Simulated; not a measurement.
## GaC18: nudged elastic band (part 3 of 3)

The same run, continued: GaC18 (slab, 19 atoms in the cell); DFT LDA, scalar-relativistic, plane waves, PAW, spin-polarised; cutoff 420 eV, 2×2×1 k-mesh, Gaussian smearing of 0.02 eV, collinear spins. It belongs to a series of runs on one base structure; here: band between the two ends.

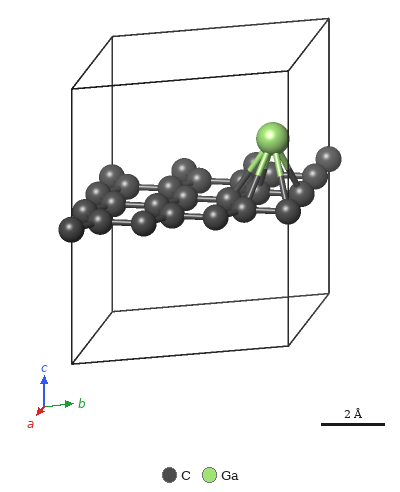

*The input geometry (ball-and-stick view of the cell of the calculation, with the vacuum cut short, seen slightly off an axis). An atom can appear more than once, as a periodic image.*

### Output, continued
```
  k-point 2 ↑: bands = ["-19.3981", "-19.1481", "-17.9960", "-17.9319", "-16.4242", "-16.3862", "-16.3826", "-16.3727", "-16.3640", "-15.4846", "-15.4459", "-15.4182", "-15.4030", "-14.5816", "-13.7062", "-11.9056", "-11.8730", "-11.7697", "-11.7649", "-8.7033", "-8.6375", "-8.5372", "-8.5097", "-8.4918", "-8.1893", "-8.1795", "-7.4416", "-6.9546", "-6.9433", "-6.9387", "-6.3435", "-6.0740", "-5.8580", "-5.7474", "-4.7291", "-4.6481", "-4.6371", "-3.5182", "-3.3445", "-3.3098", "-3.2157", "-2.9289", "0.3064", "0.7941", "1.4175", "1.6038", "1.9191", "1.9654", "2.1055", "2.8449", "3.6797", "4.0034", "4.5625", "4.6394", "5.3509", "5.5000", "5.5833", "5.7106", "5.8364", "6.0342", "6.1757", "6.6164"]
  k-point 3 ↓: bands = ["-19.3938", "-19.1541", "-18.0024", "-17.9233", "-16.4092", "-16.3927", "-16.3884", "-16.3752", "-16.3640", "-15.4653", "-15.4573", "-15.4386", "-15.3927", "-14.5728", "-13.7183", "-11.8943", "-11.8693", "-11.7910", "-11.7550", "-8.6956", "-8.6272", "-8.5321", "-8.5108", "-8.4953", "-8.1906", "-8.1852", "-7.4576", "-6.9681", "-6.9476", "-6.9290", "-6.3651", "-6.0347", "-5.8484", "-5.7574", "-4.7272", "-4.6516", "-4.6025", "-3.5780", "-3.3591", "-3.2925", "-3.2118", "-2.9296", "0.6583", "0.6804", "0.9225", "1.8172", "1.9039", "2.0079", "2.1423", "2.8132", "3.6772", "4.0488", "4.5562", "4.6564", "5.3636", "5.5179", "5.6885", "5.6896", "5.7525", "6.0189", "6.1477", "6.6110"]
this run last wrote the band of iteration 4 to [file]
--- NEB band (7 images, 4 band iterations, 391 SCF iterations) ---
  forward barrier  = 0.200844 eV
  backward barrier = 0.200844 eV
  lagrangian_above_aufbau_ev (what the smearing adds, to first order; not taken off the barriers): saddle image -0.000000 eV, end points +0.000000 and +0.000000 eV
  climbing image's point = of a kind that is not told: the force calls were inconclusive, a negative curvature could not be distinguished from the path's own, the only one lies far off the path, or fixed occupations may fill a level only in part (lowest curvatures found: -0.62 and 0.18 eV/Å²)
  energies are F+E_penalty+E_count in eV, relative to image 0
  image     s (Å)  Δ vs image 0  max|band force component| (eV/Å)     M (μB)  M_abs (μB)
      0    0.0000      0.000000                                 —    +0.0000      0.0000
      1    0.4067      0.052237                          2.106e-2    +0.0000      0.0000
      2    0.8135      0.152793                          3.272e-2    +0.0000      0.0000
  *   3    1.2202      0.200844                          3.326e-2    +0.0000      0.0000
      4    1.6275      0.152623                          3.476e-2    +0.0000      0.0000
      5    2.0348      0.051941                          2.328e-2    +0.0000      0.0000
      6    2.4420      0.000000                                 —    +0.0000      0.0000
  climbing-image geometry (image 3):
  cell:  # Å, volume = 568.7750 Å³
    - [7.398, 0.0, 0.0]
    - [-3.699, 6.406856, 0.0]
    - [0.0, 0.0, 12.0]
  atoms:
    - { symbol: C, position: [-0.006317054291253342, -0.0050689329867111875, 0.0801974148982917] }
    - { symbol: C, position: [0.21658951039523605, 0.10717194452952157, 0.08259218655523567] }
    - { symbol: C, position: [-0.006367248435254241, 0.3302066485701778, 0.08203147011274163] }
    - { symbol: C, position: [0.21590204858219889, 0.44050658347057065, 0.08314522764583418] }
    - { symbol: C, position: [-0.006808289027813386, 0.6619454997943108, 0.08331460366576979] }
    - { symbol: C, position: [0.2153640986023574, 0.7732504000395841, 0.08311232898437602] }
    - { symbol: C, position: [0.3266680183131705, -0.00457845151570712, 0.08331460741740283] }
    - { symbol: C, position: [0.5482690211255038, 0.10688595781989499, 0.08306324713966699] }
    - { symbol: C, position: [0.32697649350698743, 0.3292625399602179, 0.08299103551280804] }
    - { symbol: C, position: [0.5487438984825123, 0.4398698837467757, 0.08319937121813259] }
    - { symbol: C, position: [0.3263050131496308, 0.6623072731801882, 0.08353070353903491] }
    - { symbol: C, position: [0.5481053917613194, 0.7727107923408209, 0.08314476178519102] }
    - { symbol: C, position: [0.6584076332625318, -0.005018036806459733, 0.08203131145747881] }
    - { symbol: C, position: [0.8815134397904212, 0.10709882078300256, 0.07847470884319965] }
    - { symbol: C, position: [0.6596392516633844, 0.32897493186803073, 0.08276255309523342] }
    - { symbol: C, position: [0.8817289247408364, 0.44034507572058407, 0.08306373446782904] }
    - { symbol: C, position: [0.6593524186761912, 0.6616374621918186, 0.08299109075757045] }
    - { symbol: C, position: [0.88144255193661, 0.7720247780935471, 0.082592309139531] }
    - { symbol: Ga, position: [0.923618002765429, 1.0650328541998326, 0.26194672376467204] }
```

### The last band as extended XYZ (Å, eV, eV/Å)
```
19
Lattice="7.3980 0.0000 0.0000 -3.6990 6.4069 0.0000 0.0000 0.0000 12.0000" Properties=species:S:1:pos:R:3:forces:R:3 image=0 energy=-8078.47739
C    -0.0353   -0.0196    0.9918    0.0029   0.0017   0.0013
C     1.1959    0.6912    0.9956    0.0028   0.0015  -0.0014
C    -1.2759    2.1182    0.9956    0.0031   0.0029   0.0000
C    -0.0428    2.8233    0.9945   -0.0013   0.0093   0.0011
C    -2.5032    4.2440    0.9956    0.0042   0.0012   0.0000
C    -1.2760    4.9593    0.9945    0.0074  -0.0057   0.0011
C     2.4231   -0.0239    0.9946    0.0016  -0.0008  -0.0008
C     3.6504    0.6914    0.9956    0.0035  -0.0055  -0.0006
C     1.1902    2.1116    0.9946    0.0000   0.0017  -0.0008
C     2.4233    2.8168    0.9956   -0.0029   0.0054  -0.0006
C    -0.0487    4.2438    0.9956    0.0095   0.0056  -0.0018
C     1.1827    4.9548    0.9918   -0.0019  -0.0007   0.0027
C     4.8817   -0.0193    0.9920   -0.0053  -0.0163  -0.0013
C     6.1223    0.6966    0.9920   -0.0059   0.0035  -0.0015
C     3.6563    2.1117    0.9945   -0.0017  -0.0012   0.0020
C     4.8891    2.8235    0.9947    0.0015   0.0009  -0.0022
C     2.4235    4.2385    0.9921   -0.0168   0.0036  -0.0014
C     3.6638    4.9549    0.9920    0.0004  -0.0066  -0.0014
Ga    2.4242    5.6716    3.0771   -0.0011  -0.0006   0.0002
19
Lattice="7.3980 0.0000 0.0000 -3.6990 6.4069 0.0000 0.0000 0.0000 12.0000" Properties=species:S:1:pos:R:3:forces:R:3 image=1 energy=-8078.42515
C    -0.0301   -0.0233    0.9725   -0.0001   0.0097   0.0070
C     1.2014    0.6895    0.9846    0.0218   0.0276  -0.0010
C    -1.2721    2.1184    0.9794    0.0100   0.0321   0.0010
C    -0.0384    2.8221    0.9905    0.0062  -0.0023   0.0010
C    -2.5003    4.2422    0.9997    0.0188   0.0104  -0.0027
C    -1.2717    4.9563    0.9967    0.0007   0.0143  -0.0017
C     2.4276   -0.0266    0.9945    0.0005   0.0075   0.0011
C     3.6544    0.6887    0.9950   -0.0018   0.0212  -0.0023
C     1.1946    2.1099    0.9910   -0.0088   0.0055   0.0014
C     2.4271    2.8173    1.0039    0.0091   0.0088   0.0007
C    -0.0426    4.2429    1.0037    0.0002   0.0150  -0.0013
C     1.1888    4.9521    1.0095    0.0087   0.0122   0.0005
C     4.8853   -0.0241    0.9907    0.0041  -0.0015   0.0002
C     6.1255    0.6951    0.9637   -0.0030   0.0137   0.0095
C     3.6595    2.1095    0.9944    0.0110   0.0089  -0.0006
C     4.8923    2.8217    0.9925    0.0033   0.0048   0.0019
C     2.4266    4.2379    1.0116   -0.0019   0.0158   0.0017
C     3.6656    4.9512    0.9998   -0.0090   0.0083   0.0032
Ga    2.5565    6.0633    3.0962   -0.0697  -0.2119  -0.0235
19
Lattice="7.3980 0.0000 0.0000 -3.6990 6.4069 0.0000 0.0000 0.0000 12.0000" Properties=species:S:1:pos:R:3:forces:R:3 image=2 energy=-8078.32460
C    -0.0278   -0.0279    0.9636   -0.0142   0.0184   0.0058
C     1.2048    0.6881    0.9837    0.0316   0.0343  -0.0057
C    -1.2695    2.1177    0.9764    0.0120   0.0438  -0.0043
C    -0.0349    2.8216    0.9902    0.0093  -0.0110  -0.0039
C    -2.4990    4.2413    1.0011    0.0248   0.0116  -0.0018
C    -1.2688    4.9546    0.9974   -0.0015   0.0148  -0.0013
C     2.4312   -0.0281    0.9971    0.0020  -0.0013   0.0010
C     3.6580    0.6865    0.9972   -0.0020   0.0256  -0.0023
C     1.1982    2.1091    0.9897   -0.0175   0.0040  -0.0029
C     2.4302    2.8175    1.0013    0.0128   0.0067   0.0029
C    -0.0384    4.2427    1.0037   -0.0031   0.0164  -0.0004
C     1.1937    4.9504    1.0084    0.0156   0.0142   0.0047
C     4.8885   -0.0287    0.9910   -0.0034  -0.0120   0.0068
C     6.1265    0.6914    0.9471    0.0084   0.0095   0.0035
C     3.6617    2.1081    0.9935    0.0151   0.0059  -0.0016
C     4.8941    2.8211    0.9937   -0.0021   0.0003   0.0001
C     2.4288    4.2379    1.0080   -0.0025   0.0205   0.0041
C     3.6655    4.9484    0.9992   -0.0118  -0.0038   0.0101
Ga    2.7128    6.4484    3.1277   -0.0733  -0.1980  -0.0193
19
Lattice="7.3980 0.0000 0.0000 -3.6990 6.4069 0.0000 0.0000 0.0000 12.0000" Properties=species:S:1:pos:R:3:forces:R:3 image=3 energy=-8078.27655
C    -0.0280   -0.0325    0.9624   -0.0333   0.0191   0.0052
C     1.2059    0.6866    0.9911    0.0220   0.0251   0.0020
C    -1.2685    2.1156    0.9844    0.0097   0.0328   0.0030
C    -0.0322    2.8223    0.9977    0.0043  -0.0186  -0.0015
C    -2.4989    4.2410    0.9998    0.0161   0.0065   0.0000
C    -1.2670    4.9541    0.9973   -0.0074   0.0040  -0.0007
C     2.4336   -0.0293    0.9998    0.0025  -0.0167  -0.0001
C     3.6607    0.6848    0.9968   -0.0012   0.0160  -0.0010
C     1.2010    2.1095    0.9959   -0.0196  -0.0047  -0.0013
C     2.4325    2.8182    0.9984    0.0080  -0.0044   0.0026
C    -0.0359    4.2433    1.0024   -0.0101   0.0060  -0.0002
C     1.1966    4.9506    0.9977    0.0188   0.0059  -0.0015
C     4.8895   -0.0321    0.9844   -0.0240  -0.0254   0.0029
C     6.1253    0.6862    0.9417    0.0227  -0.0127   0.0008
C     3.6631    2.1077    0.9932    0.0106  -0.0061  -0.0019
C     4.8942    2.8212    0.9968   -0.0147  -0.0070  -0.0011
C     2.4305    4.2390    0.9959   -0.0063   0.0195  -0.0013
C     3.6652    4.9463    0.9911   -0.0108  -0.0317   0.0020
Ga    2.8934    6.8235    3.1434    0.0130  -0.0074  -0.0123
19
Lattice="7.3980 0.0000 0.0000 -3.6990 6.4069 0.0000 0.0000 0.0000 12.0000" Properties=species:S:1:pos:R:3:forces:R:3 image=4 energy=-8078.32477
C    -0.0319   -0.0350    0.9636   -0.0232   0.0035   0.0059
C     1.2042    0.6853    0.9992   -0.0028   0.0120   0.0101
C    -1.2720    2.1147    0.9910    0.0082   0.0079   0.0068
C    -0.0335    2.8249    1.0085   -0.0046  -0.0200   0.0047
C    -2.5012    4.2425    0.9970    0.0024  -0.0010   0.0010
C    -1.2684    4.9554    0.9974   -0.0140  -0.0065  -0.0014
C     2.4333   -0.0295    1.0011    0.0026  -0.0269  -0.0019
C     3.6608    0.6849    0.9937   -0.0012   0.0012   0.0002
C     1.2011    2.1115    1.0080   -0.0185  -0.0086   0.0041
C     2.4320    2.8206    1.0013    0.0007  -0.0142   0.0029
C    -0.0366    4.2458    1.0037   -0.0156  -0.0053  -0.0004
C     1.1959    4.9533    0.9902    0.0145  -0.0023  -0.0038
C     4.8872   -0.0324    0.9764   -0.0323  -0.0328  -0.0043
C     6.1213    0.6824    0.9471   -0.0034  -0.0111   0.0035
C     3.6621    2.1087    0.9936    0.0023  -0.0159  -0.0016
C     4.8913    2.8227    0.9972   -0.0234  -0.0110  -0.0024
C     2.4294    4.2417    0.9897   -0.0127   0.0131  -0.0029
C     3.6633    4.9465    0.9837   -0.0140  -0.0446  -0.0057
Ga    3.1282    7.1679    3.1276    0.1350   0.1627  -0.0193
19
Lattice="7.3980 0.0000 0.0000 -3.6990 6.4069 0.0000 0.0000 0.0000 12.0000" Properties=species:S:1:pos:R:3:forces:R:3 image=5 energy=-8078.42545
C    -0.0370   -0.0353    0.9725   -0.0092  -0.0043   0.0071
C     1.2018    0.6838    0.9998   -0.0119   0.0034   0.0031
C    -1.2776    2.1152    0.9907    0.0024  -0.0043   0.0002
C    -0.0373    2.8283    1.0095   -0.0063  -0.0127   0.0005
C    -2.5043    4.2448    0.9945   -0.0059  -0.0041   0.0012
C    -1.2713    4.9570    0.9967   -0.0127  -0.0081  -0.0017
C     2.4318   -0.0288    0.9997    0.0008  -0.0209  -0.0027
C     3.6593    0.6861    0.9925   -0.0022  -0.0059   0.0019
C     1.2000    2.1134    1.0116   -0.0138  -0.0068   0.0016
C     2.4306    2.8233    1.0039   -0.0029  -0.0120   0.0007
C    -0.0389    4.2493    1.0037   -0.0126  -0.0073  -0.0012
C     1.1937    4.9561    0.9906    0.0055  -0.0038   0.0011
C     4.8852   -0.0305    0.9794   -0.0229  -0.0246   0.0010
C     6.1176    0.6815    0.9637   -0.0125  -0.0038   0.0094
C     3.6598    2.1099    0.9944   -0.0023  -0.0139  -0.0006
C     4.8876    2.8247    0.9950   -0.0193  -0.0089  -0.0023
C     2.4269    4.2443    0.9910   -0.0095   0.0047   0.0014
C     3.6604    4.9487    0.9846   -0.0129  -0.0326  -0.0010
Ga    3.3839    7.4961    3.0961    0.1484   0.1660  -0.0235
19
Lattice="7.3980 0.0000 0.0000 -3.6990 6.4069 0.0000 0.0000 0.0000 12.0000" Properties=species:S:1:pos:R:3:forces:R:3 image=6 energy=-8078.47739
C    -0.0425   -0.0327    0.9921   -0.0168   0.0036  -0.0014
C     1.1978    0.6837    0.9920    0.0004  -0.0066  -0.0014
C    -1.2833    2.1163    0.9920   -0.0053  -0.0163  -0.0013
C    -0.0427    2.8322    0.9920   -0.0059   0.0035  -0.0015
C    -2.5087    4.2473    0.9945   -0.0018  -0.0012   0.0020
C    -1.2759    4.9591    0.9947    0.0015   0.0009  -0.0022
C     2.4288   -0.0273    0.9956    0.0043   0.0013   0.0000
C     3.6560    0.6880    0.9945    0.0074  -0.0057   0.0011
C     1.1977    2.1160    0.9918    0.0029   0.0017   0.0013
C     2.4289    2.8268    0.9956    0.0028   0.0015  -0.0014
C    -0.0429    4.2538    0.9956    0.0031   0.0029   0.0000
C     1.1902    4.9589    0.9945   -0.0012   0.0093   0.0011
C     4.8833   -0.0274    0.9956    0.0095   0.0056  -0.0018
C     6.1147    0.6836    0.9918   -0.0020  -0.0007   0.0027
C     3.6561    2.1117    0.9946    0.0016  -0.0008  -0.0008
C     4.8834    2.8270    0.9956    0.0034  -0.0055  -0.0006
C     2.4232    4.2472    0.9946    0.0000   0.0017  -0.0008
C     3.6563    4.9524    0.9956   -0.0029   0.0054  -0.0006
Ga    3.6572    7.8072    3.0771   -0.0011  -0.0006   0.0002
```

The run was set up as follows.

### Input
```yaml
crystal:
  lattice:
    - [7.398, 0.0, 0.0]
    - [-3.699, 6.406856, 0.0]
    - [0.0, 0.0, 12.0]
  atoms:
    - { symbol: C, position: [-0.00630221, -0.0030634, 0.08265355] }
    - { symbol: C, position: [0.21558795, 0.10788204, 0.08296986] }
    - { symbol: C, position: [-0.00715458, 0.33061092, 0.08296842] }
    - { symbol: C, position: [0.21454826, 0.44066516, 0.08287353] }
    - { symbol: C, position: [-0.0071551, 0.66240989, 0.08296823] }
    - { symbol: C, position: [0.21454811, 0.77405822, 0.08287346] }
    - { symbol: C, position: [0.32567089, -0.00373533, 0.08288359] }
    - { symbol: C, position: [0.54738733, 0.10791173, 0.08297017] }
    - { symbol: C, position: [0.3256714, 0.32958227, 0.0828839] }
    - { symbol: C, position: [0.54738747, 0.43965234, 0.0829705] }
    - { symbol: C, position: [0.324607, 0.66239081, 0.08296319] }
    - { symbol: C, position: [0.54654714, 0.7733605, 0.08265354] }
    - { symbol: C, position: [0.65836379, -0.00301648, 0.08267043] }
    - { symbol: C, position: [0.88192539, 0.10872471, 0.08266789] }
    - { symbol: C, position: [0.659026, 0.32960146, 0.08287701] }
    - { symbol: C, position: [0.88122446, 0.44070006, 0.08289265] }
    - { symbol: C, position: [0.6583638, 0.66155566, 0.08267088] }
    - { symbol: C, position: [0.88192432, 0.77337555, 0.08266744] }
    - { symbol: Ga, position: [0.77029507, 0.88523328, 0.25642115] }
magnetization:
  spin_polarized: true
basis:
  ecutwfc: 420.0
kpoints:
  mp_grid: { grid: [2, 2, 1] }
hamiltonian:
  xc: lda
scf:
  occupations: { method: gaussian, width: 0.02 }
  lower_state_search: "off"
neb:
  images: 5
  f_tol: 0.05
  initial_path: idpp
  max_iterations: 80
  final_atoms:
    - { symbol: C, position: [-0.00830287, -0.00511101, 0.08267088] }
    - { symbol: C, position: [0.21525765, 0.10670888, 0.08266744] }
    - { symbol: C, position: [-0.00830288, 0.33031685, 0.08267043] }
    - { symbol: C, position: [0.21525872, 0.44205804, 0.08266789] }
    - { symbol: C, position: [-0.00764067, 0.66293479, 0.08287701] }
    - { symbol: C, position: [0.21455779, 0.77403339, 0.08289265] }
    - { symbol: C, position: [0.32617823, -0.00425678, 0.08296823] }
    - { symbol: C, position: [0.54788144, 0.10739155, 0.08287346] }
    - { symbol: C, position: [0.32703112, 0.33026993, 0.08265355] }
    - { symbol: C, position: [0.54892128, 0.44121537, 0.08296986] }
    - { symbol: C, position: [0.32617875, 0.66394425, 0.08296842] }
    - { symbol: C, position: [0.54788159, 0.77399849, 0.08287353] }
    - { symbol: C, position: [0.65794033, -0.00427586, 0.08296319] }
    - { symbol: C, position: [0.87988047, 0.10669383, 0.08265354] }
    - { symbol: C, position: [0.65900422, 0.329598, 0.08288359] }
    - { symbol: C, position: [0.88072066, 0.44124506, 0.08297017] }
    - { symbol: C, position: [0.65900473, 0.6629156, 0.0828839] }
    - { symbol: C, position: [0.8807208, 0.77298567, 0.0829705] }
    - { symbol: Ga, position: [1.1036284, 1.21856661, 0.25642115] }
  order_check: true
```

Command:
```bash
dft run input.yaml --threads 2 --pin off --max-ram 5120MiB --backend cpu --events-out ev --progress --plain --runs-dir out
```

### Summary

| quantity | value |
| --- | --- |
| outcome | converged |
| highest image above the start | 0.201 eV |
| highest image above the end | 0.201 eV |
| electrons treated | 85 |
| hardware | 2 threads of INTEL XEON PLATINUM @ 2.30GHz (Emerald Rapids), 24 GiB of memory available, shared host |
| wall time | 1.9 min (CPU time 3.4 min) |
| peak memory | 1.8 GiB |

### Remarks

The program warns: spin is on but no starting moments are given.
